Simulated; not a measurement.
## Run report: CH7AlS, geometry relaxation

System: CH7AlS.
Method: UKS PBE-D4/6-31G.

The input holds or restrains some coordinates. It belongs to a series of runs on one base structure; here: pulled along the bonds that form and break, towards end A. Figures and captions count atoms from 1; the log counts them from 0 in places.

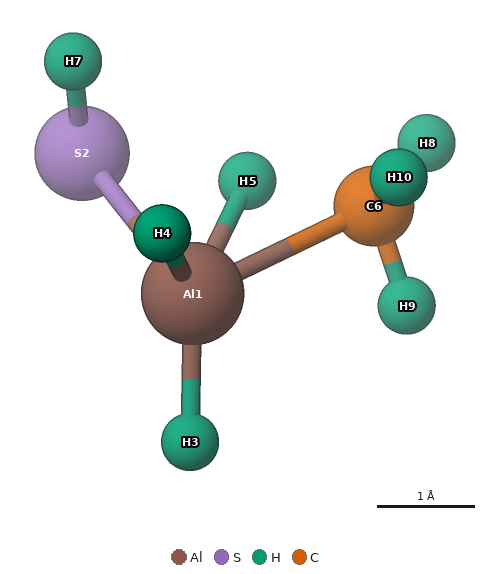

*The input geometry (ball-and-stick view, seen at a tilt; atoms are numbered from 1 in the order of the input). Sticks mark near contacts.*

Bond lengths as drawn: Al–C 2.29 Å, Al–H 1.54 to 1.89 Å, Al–S 2.64 Å, C–H 1.09 to 1.10 Å and H–S 1.34 Å.

Input file:
```yaml
crystal:
  periodic: [false, false, false]
  atoms:
    - { symbol: Al, position_ang: [-0.9647, -0.0964, -0.7112] }
    - { symbol: S, position_ang: [1.0562, 1.4587, -1.3803] }
    - { symbol: H, position_ang: [-1.3123, -1.2853, -1.6228] }
    - { symbol: H, position_ang: [-2.1168, 0.7754, -0.1752] }
    - { symbol: H, position_ang: [0.7795, 0.2588, -0.0664] }
    - { symbol: C, position_ang: [0.5269, -0.6887, 0.9256] }
    - { symbol: H, position_ang: [0.4506, 2.3837, -0.6309] }
    - { symbol: H, position_ang: [1.4521, -0.6184, 1.4904] }
    - { symbol: H, position_ang: [0.43, -1.7174, 0.5621] }
    - { symbol: H, position_ang: [-0.3015, -0.4705, 1.6087] }
magnetization:
  spin_polarized: true
basis:
  gaussian: { orbitals: "6-31G" }
hamiltonian:
  xc: pbe
  dispersion: d4
relax:
  f_tol: 0.15
  max_steps: 25
  restrain:
    - { distance: [0, 5], at: 3.27, k: 30.0 }
    - { distance: [4, 1], at: 2.66, k: 30.0 }
    - { distance: [0, 1], at: 2.26, k: 30.0 }
    - { distance: [4, 5], at: 1.07, k: 30.0 }
```

Machine: 1 thread of Arm Neoverse V2, 128 GiB of memory available, shared host.

Launched with:
```bash
dft run input.yaml --threads 1 --pin off --max-ram 2048MiB --backend cpu --events-out ev --progress --plain --runs-dir out
```

What the program printed:
```
The last accepted step is kept in [file] (removed where the run ends without a failure and the disk answers)
Engine: dft, aarch64-unknown-linux-gnu
Functional definition: PBE
  parameter kappa = 0.804
  parameter beta = 0.06672455060314922
  exchange = pbe_x(kappa = kappa, mu = beta*pi^2/3)
  correlation = pbe_c(beta = beta)
674 factors; integrals over basis functions are off by at most 2.0e-4 eV
mean field evaluation 1: about -18564.2439 eV, gradient 3.2e1 eV
mean field evaluation 2: about -18557.8775 eV, gradient 4.4e1 eV
mean field evaluation 4: about -18569.6949 eV, gradient 2.0e0 eV
mean field evaluation 8: about -18569.7142 eV, gradient 1.1e-2 eV
mean field -18569.71424706 eV, -682.4244115750 hartree, gradient 1.7e-5 eV, S^2 0.000000; 0 other end points of the search recorded, 0 dependent functions left out
the calculation of the forces begins
reference -18569.71428940 eV, -682.4244131309 hartree; 21, 21 occupied and 28, 28 virtual orbitals, 674 factors
relax step   1: F+E_penalty+E_count = -18569.89276537 eV  Δ(F+E_penalty+E_count) = +0.000e0 eV  max|allowed force component| = 1.827e0 eV/Å  E_restraint = 29.11936986 eV  max|allowed force component, restraints' pulls added| = 2.757e1 eV/Å  Δτ_max = 0.0000 Å  (24 SCF iters, accepted)
  distance Al 0 - C 5 = 2.2923 Å
  distance H 4 - S 1 = 1.8007 Å
  distance Al 0 - S 1 = 2.6363 Å
  distance H 4 - C 5 = 1.3949 Å
these checks for a lower state are left out or cut short: starts, cluster_reference, orbital_swaps, neighbouring_geometries, increment
674 factors; integrals over basis functions are off by at most 1.9e-4 eV
mean field evaluation 16: about -18570.2049 eV, gradient 5.4e-1 eV
mean field -18570.19748992 eV, -682.4421704227 hartree, gradient 1.0e-5 eV, S^2 0.000000; 0 other end points of the search recorded, 0 dependent functions left out
[... from here on the field's lines of each further geometry are left out, up to the last ...]
relax step   2: F+E_penalty+E_count = -18570.37195445 eV  Δ(F+E_penalty+E_count) = -4.792e-1 eV  max|allowed force component| = 3.976e0 eV/Å  E_restraint = 14.39589211 eV  max|allowed force component, restraints' pulls added| = 1.886e1 eV/Å  Δτ_max = 0.1968 Å  (29 SCF iters, accepted)
relax step   3: F+E_penalty+E_count = -18570.79788410 eV  Δ(F+E_penalty+E_count) = -4.259e-1 eV  max|allowed force component| = 5.189e0 eV/Å  E_restraint = 5.45113719 eV  max|allowed force component, restraints' pulls added| = 1.227e1 eV/Å  Δτ_max = 0.1948 Å  (26 SCF iters, accepted)
relax step   4: F+E_penalty+E_count = -18571.00272809 eV  Δ(F+E_penalty+E_count) = -2.048e-1 eV  max|allowed force component| = 4.029e0 eV/Å  E_restraint = 1.13295828 eV  max|allowed force component, restraints' pulls added| = 5.516e0 eV/Å  Δτ_max = 0.1950 Å  (26 SCF iters, accepted)
relax step   5: F+E_penalty+E_count = -18571.27154842 eV  Δ(F+E_penalty+E_count) = -2.688e-1 eV  max|allowed force component| = 1.962e0 eV/Å  E_restraint = 0.01341256 eV  max|allowed force component, restraints' pulls added| = 1.497e0 eV/Å  Δτ_max = 0.1946 Å  (26 SCF iters, accepted)
relax step   6: F+E_penalty+E_count = -18571.46527281 eV  Δ(F+E_penalty+E_count) = -1.937e-1 eV  max|allowed force component| = 1.303e0 eV/Å  E_restraint = 0.01074584 eV  max|allowed force component, restraints' pulls added| = 1.005e0 eV/Å  Δτ_max = 0.2000 Å  (25 SCF iters, accepted)
relax step   7: F+E_penalty+E_count = -18571.56025536 eV  Δ(F+E_penalty+E_count) = -9.498e-2 eV  max|allowed force component| = 6.436e-1 eV/Å  E_restraint = 0.01074725 eV  max|allowed force component, restraints' pulls added| = 4.711e-1 eV/Å  Δτ_max = 0.1997 Å  (25 SCF iters, accepted)
relax step   8: F+E_penalty+E_count = -18571.57109909 eV  Δ(F+E_penalty+E_count) = -1.084e-2 eV  max|allowed force component| = 4.306e-1 eV/Å  E_restraint = 0.00641406 eV  max|allowed force component, restraints' pulls added| = 1.659e-1 eV/Å  Δτ_max = 0.1999 Å  (25 SCF iters, accepted)
relax step   9: F+E_penalty+E_count = -18571.58290712 eV  Δ(F+E_penalty+E_count) = -1.181e-2 eV  max|allowed force component| = 3.366e-1 eV/Å  E_restraint = 0.00875768 eV  max|allowed force component, restraints' pulls added| = 7.835e-2 eV/Å  Δτ_max = 0.1787 Å  (25 SCF iters, accepted)
relax step  10: F+E_penalty+E_count = -18571.58073218 eV  Δ(F+E_penalty+E_count) = +2.175e-3 eV  max|allowed force component| = 5.037e-1 eV/Å  E_restraint = 0.01220677 eV  max|allowed force component, restraints' pulls added| = 3.429e-1 eV/Å  Δτ_max = 0.1876 Å  (24 SCF iters, rejected (line search))
the calculation of the forces begins
reference -18571.42491107 eV, -682.4872773179 hartree; 21, 21 occupied and 28, 28 virtual orbitals, 674 factors
relax step  11: F+E_penalty+E_count = -18571.58269420 eV  Δ(F+E_penalty+E_count) = +2.129e-4 eV  max|allowed force component| = 4.206e-1 eV/Å  E_restraint = 0.00669185 eV  max|allowed force component, restraints' pulls added| = 1.048e-1 eV/Å  Δτ_max = 0.0914 Å  (22 SCF iters, accepted)
  distance Al 0 - C 5 = 3.2689 Å
  distance H 4 - S 1 = 2.6670 Å
  distance Al 0 - S 1 = 2.2641 Å
  distance H 4 - C 5 = 1.0895 Å
674 factors; integrals over basis functions are off by at most 1.7e-4 eV
mean field evaluation 96: about -18571.4249 eV, gradient 3.2e-3 eV
```

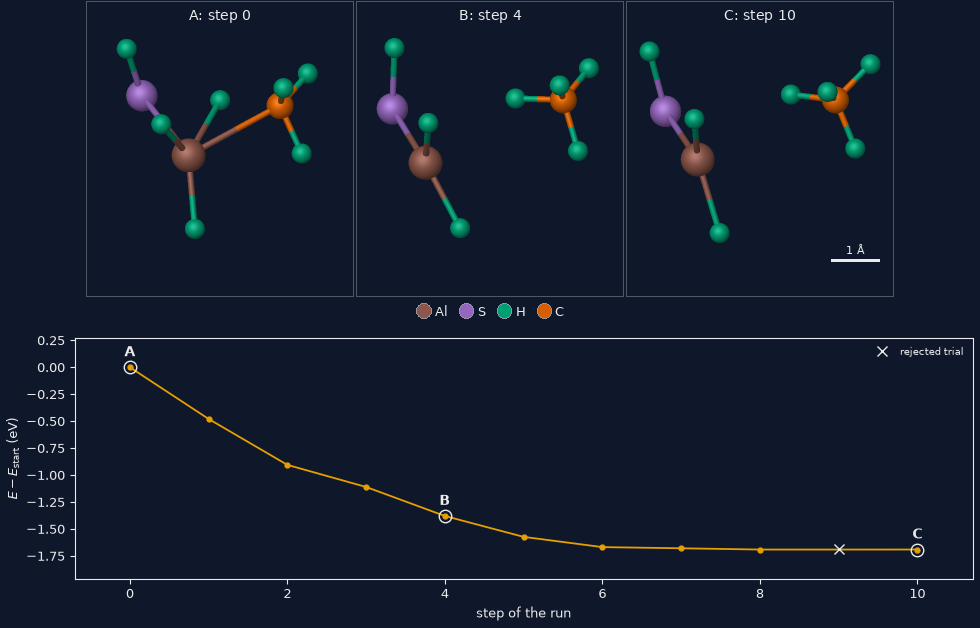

*Frames of the restrained relaxation (ball-and-stick view, seen at a tilt) above the curves, on which the letters mark them (the first geometry is step 0 here and step 1 in the log).*

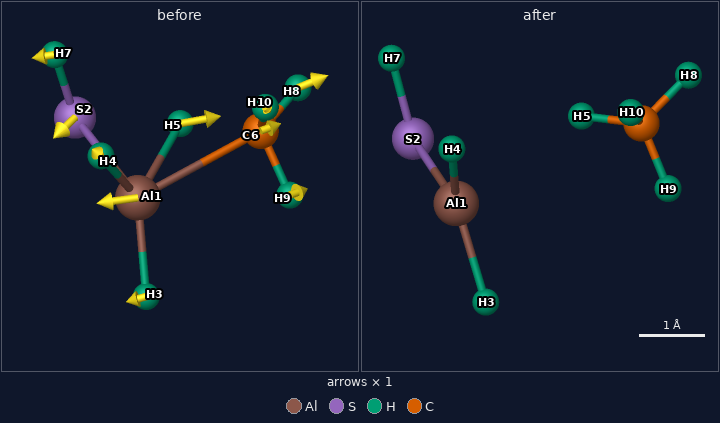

*Before (left) and after (right) the restrained relaxation, at one scale (ball-and-stick view, seen at a tilt). The yellow arrows give the displacements, at true length.*

The energy falls by 1.690 eV in 10 geometry steps. The largest force component goes from 1.8 to 0.42 eV/Å. The line search rejected the trial step at point 9 (counted from 0) and went back. The largest moves after the best rigid fit, 0.66 Å, are those of Al1 and H5. Largest moves by element: H 0.66 Å, Al 0.65 Å, S 0.55 Å, C 0.37 Å. Among the contacts that change: Al1–C6 2.292 → 3.269 Å, Al1–H5 1.893 → 2.806 Å, Al1–S2 2.636 → 2.264 Å, H5–C6 1.395 → 1.089 Å. New bonds form: H5–C6 (1.39 → 1.09 Å). Bonds break: Al1–C6 (2.29 → 3.27 Å). Among the angles that change: Al1–S2–H7 85.3° → 99.0°, H3–Al1–H4 118.3° → 127.6°, S2–Al1–H4 109.1° → 118.3°. (Atoms are counted from 1 in the order of the input.)

```
mean field -18571.42486913 eV, -682.4872757766 hartree, gradient 6.8e-5 eV, S^2 0.000000; 1 other end points of the search recorded, 0 dependent functions left out
the calculation of the forces begins
reference -18571.42491107 eV, -682.4872773179 hartree; 21, 21 occupied and 28, 28 virtual orbitals, 674 factors
Total energy: -18571.58273614 eV, -682.4930772824 hartree
Atom 0 at    -1.223365     0.297843    -1.175257 Å, force    -0.098953    -0.076467     0.058498 eV/Å
Atom 1 at     0.648847     1.454411    -1.707383 Å, force     0.056386     0.228429    -0.265579 eV/Å
Atom 2 at    -1.354013    -1.118504    -1.923803 Å, force     0.004655     0.021119     0.017140 eV/Å
Atom 3 at    -2.275309     0.971984    -0.155856 Å, force     0.010070    -0.007573    -0.021570 eV/Å
Atom 4 at     1.053251    -0.112524     0.412580 Å, force     0.196327     0.175434    -0.133685 eV/Å
Atom 5 at     0.751741    -0.834908     1.170337 Å, force    -0.130024    -0.420553     0.344942 eV/Å
Atom 6 at     0.431005     2.587704    -0.933147 Å, force    -0.004328     0.000803     0.003809 eV/Å
Atom 7 at     1.479148    -0.815890     1.998733 Å, force    -0.039997     0.001733    -0.036753 eV/Å
Atom 8 at     0.731436    -1.848789     0.733916 Å, force    -0.010322     0.093898     0.041795 eV/Å
Atom 9 at    -0.242741    -0.581427     1.579880 Å, force     0.016186    -0.016822    -0.008597 eV/Å
Dipole moment:    -0.250267     0.013037     0.292336 e Å
```

Trajectory as extended XYZ (Å, eV, eV/Å), 10 of the 11 frames kept, from step=1 to step=11:
```
10
Properties=species:S:1:pos:R:3:forces:R:3 step=1 energy=-18569.89277
Al   -0.9647   -0.0964   -0.7112    1.1824   0.8743  -0.5767
S     1.0562    1.4587   -1.3803   -0.2434  -1.0004  -1.2903
H    -1.3123   -1.2853   -1.6228    0.1224  -0.9104  -0.5078
H    -2.1168    0.7754   -0.1752   -0.5294   0.6406   0.6323
H     0.7795    0.2588   -0.0664    0.3620  -1.3297   1.8275
C     0.5269   -0.6887    0.9256   -0.9462   0.5282  -1.3050
H     0.4506    2.3837   -0.6309   -0.4729   1.1967   0.7760
H     1.4521   -0.6184    1.4904    0.4655   0.3466  -0.0552
H     0.4300   -1.7174    0.5621    0.1982  -0.4229  -0.0096
H    -0.3015   -0.4705    1.6087   -0.1385   0.0770   0.5089
10
Properties=species:S:1:pos:R:3:forces:R:3 step=2 energy=-18570.37195
Al   -1.0013    0.0073   -0.8655    1.6486   1.0891  -0.8006
S     1.0075    1.4994   -1.4747   -0.8474  -0.9843  -0.9469
H    -1.3123   -1.2937   -1.6301    0.1218  -0.8819  -0.4273
H    -2.1249    0.7841   -0.1700   -0.6458   0.6339   0.7185
H     0.7547    0.1281    0.0786    0.0859  -1.6248   1.9867
C     0.6043   -0.7114    1.0004   -3.9765   0.6192  -3.3410
H     0.4484    2.3918   -0.6265   -0.2227   0.8702   0.5982
H     1.4814   -0.6165    1.5084    2.8225   0.1882   1.7635
H     0.4370   -1.7187    0.5659    0.4889   0.0531   0.2361
H    -0.2947   -0.4705    1.6135    0.5247   0.0373   0.2128
10
Properties=species:S:1:pos:R:3:forces:R:3 step=3 energy=-18570.79788
Al   -1.0223    0.1189   -1.0238    1.2432   0.6932  -0.6175
S     0.9377    1.5253   -1.5627   -1.0619  -0.7037  -0.4989
H    -1.3100   -1.3019   -1.6332    0.1854  -0.4281  -0.3101
H    -2.1315    0.7904   -0.1615   -0.4031   0.4794   0.4877
H     0.7487    0.0147    0.2159    0.1081  -0.5068   0.6585
C     0.6506   -0.7402    1.0635   -5.1889   0.0509  -3.4143
H     0.4482    2.3984   -0.6218    0.0239   0.4832   0.2771
H     1.5217   -0.6176    1.5379    3.5871   0.0036   2.5086
H     0.4438   -1.7177    0.5697    0.6645   0.0659   0.5631
H    -0.2869   -0.4703    1.6160    0.8416  -0.1375   0.3457
10
Properties=species:S:1:pos:R:3:forces:R:3 step=4 energy=-18571.00273
Al   -1.0429    0.2270   -1.1848    0.2646  -0.1093   0.1366
S     0.8512    1.5422   -1.6420   -0.7029  -0.1460  -0.1742
H    -1.3037   -1.3027   -1.6395    0.2494   0.1462  -0.3043
H    -2.1361    0.7999   -0.1548    0.0124   0.2957   0.0047
H     0.7540   -0.0615    0.3151    0.1434   0.6823  -0.7487
C     0.6716   -0.7774    1.1221   -4.0289  -0.2536  -2.2350
H     0.4524    2.4042   -0.6205    0.1503   0.1381  -0.0865
H     1.5699   -0.6293    1.5856    2.4830  -0.3141   2.0890
H     0.4577   -1.7261    0.5857    0.6516  -0.1547   0.7364
H    -0.2740   -0.4765    1.6331    0.7772  -0.2847   0.5820
10
Properties=species:S:1:pos:R:3:forces:R:3 step=5 energy=-18571.27155
Al   -1.1379    0.2754   -1.2926    0.4612   0.2459   0.3208
S     0.6838    1.5471   -1.7412    0.0200   0.4817   0.0746
H    -1.2623   -1.2043   -1.7128    0.0048  -0.7745  -0.6301
H    -2.1017    0.8389   -0.2134   -0.5781   0.4635   0.4718
H     0.7933   -0.0864    0.3687    0.1002   0.7794  -0.8962
C     0.6881   -0.7998    1.1621   -1.9617  -0.3881  -0.7393
H     0.4648    2.4288   -0.6546    0.0563  -0.2317  -0.4814
H     1.5998   -0.7050    1.6936    0.9913  -0.3918   1.1363
H     0.5023   -1.7740    0.6716    0.4169  -0.0563   0.4244
H    -0.2302   -0.5208    1.7186    0.4890  -0.1281   0.3190
10
Properties=species:S:1:pos:R:3:forces:R:3 step=7 energy=-18571.56026
Al   -1.1955    0.3076   -1.1862   -0.0355  -0.2604  -0.2330
S     0.6593    1.4821   -1.7454   -0.1042   0.6436   0.2061
H    -1.2855   -1.0770   -2.0107   -0.0519   0.0518   0.1064
H    -2.2732    0.9471   -0.1842   -0.0070   0.0207   0.0738
H     0.8866   -0.1893    0.3238    0.1305   0.1021  -0.1129
C     0.7293   -0.8397    1.1892   -0.2321  -0.4212   0.2250
H     0.4266    2.5452   -0.8401    0.1750  -0.2922  -0.3568
H     1.5915   -0.7239    1.8621    0.0058  -0.0311   0.0274
H     0.6510   -1.8927    0.8585    0.0633   0.1768   0.0687
H    -0.1901   -0.5595    1.7329    0.0560   0.0099  -0.0046
10
Properties=species:S:1:pos:R:3:forces:R:3 step=8 energy=-18571.57110
Al   -1.2137    0.3009   -1.1872   -0.0553  -0.0025   0.1976
S     0.6506    1.4862   -1.6825    0.1018   0.3168  -0.3282
H    -1.3103   -1.1047   -1.9549    0.0026   0.0027  -0.0104
H    -2.2469    0.9163   -0.1123   -0.0273   0.0030  -0.0719
H     1.0162   -0.1827    0.3671    0.1267   0.2156  -0.1959
C     0.7298   -0.8530    1.1755   -0.0502  -0.3164   0.4306
H     0.4291    2.6759   -0.9913   -0.0545  -0.1452   0.0109
H     1.5037   -0.7947    1.9570   -0.0133  -0.0243   0.0217
H     0.6755   -1.8859    0.8032   -0.0338  -0.0513  -0.0010
H    -0.2340   -0.5583    1.6253    0.0033   0.0017  -0.0534
10
Properties=species:S:1:pos:R:3:forces:R:3 step=9 energy=-18571.58291
Al   -1.2245    0.2862   -1.1848   -0.0921  -0.0829   0.0784
S     0.6507    1.4347   -1.7216    0.0611   0.2177  -0.2653
H    -1.3713   -1.1332   -1.9203    0.0086   0.0054  -0.0116
H    -2.2663    0.9611   -0.1583   -0.0022   0.0095  -0.0097
H     1.0530   -0.0415    0.4701    0.1700   0.1560  -0.1319
C     0.7498   -0.8173    1.1731   -0.1589  -0.3366   0.2903
H     0.4474    2.5529   -0.9222   -0.0068   0.0141  -0.0041
H     1.4802   -0.8585    1.9946    0.0060  -0.0251   0.0422
H     0.7225   -1.7962    0.6673    0.0096   0.0461   0.0077
H    -0.2415   -0.5884    1.6021    0.0046  -0.0042   0.0041
10
Properties=species:S:1:pos:R:3:forces:R:3 step=10 energy=-18571.58073 accepted=F
Al   -1.2216    0.3053   -1.1704   -0.1329  -0.0978   0.0675
S     0.6431    1.4784   -1.6963    0.0611   0.2420  -0.2693
H    -1.3361   -1.1112   -1.9398    0.0000   0.1139   0.0809
H    -2.2725    0.9766   -0.1369    0.0507  -0.0604  -0.0835
H     1.0558   -0.1868    0.3515    0.1591   0.0531   0.0161
C     0.7493   -0.8502    1.1677   -0.0440  -0.5037   0.2313
H     0.4195    2.6204   -0.9351   -0.0113  -0.0305   0.0054
H     1.4758   -0.7692    1.9980   -0.1045   0.0133  -0.1386
H     0.7339   -1.9019    0.8061   -0.0521   0.3429   0.1352
H    -0.2472   -0.5616    1.5552    0.0741  -0.0728  -0.0449
10
Properties=species:S:1:pos:R:3:forces:R:3 step=11 energy=-18571.58269
Al   -1.2234    0.2978   -1.1753   -0.0990  -0.0765   0.0585
S     0.6488    1.4544   -1.7074    0.0564   0.2284  -0.2656
H    -1.3540   -1.1185   -1.9238    0.0047   0.0211   0.0171
H    -2.2753    0.9720   -0.1559    0.0101  -0.0076  -0.0216
H     1.0533   -0.1125    0.4126    0.1963   0.1754  -0.1337
C     0.7517   -0.8349    1.1703   -0.1300  -0.4206   0.3449
H     0.4310    2.5877   -0.9331   -0.0043   0.0008   0.0038
H     1.4791   -0.8159    1.9987   -0.0400   0.0017  -0.0368
H     0.7314   -1.8488    0.7339   -0.0103   0.0939   0.0418
H    -0.2427   -0.5814    1.5799    0.0162  -0.0168  -0.0086
```

Results in brief:

| quantity | value |
| --- | --- |
| outcome | converged under the restraints of the input |
| total energy | −18571.5827 eV |
| mean-field energy | −18571.4249 eV |
| largest force (length of the vector) at the end, held atoms and coordinates included | 0.559 eV/Å |
| wall time | 36 s |
| peak memory | 0.15 GiB |
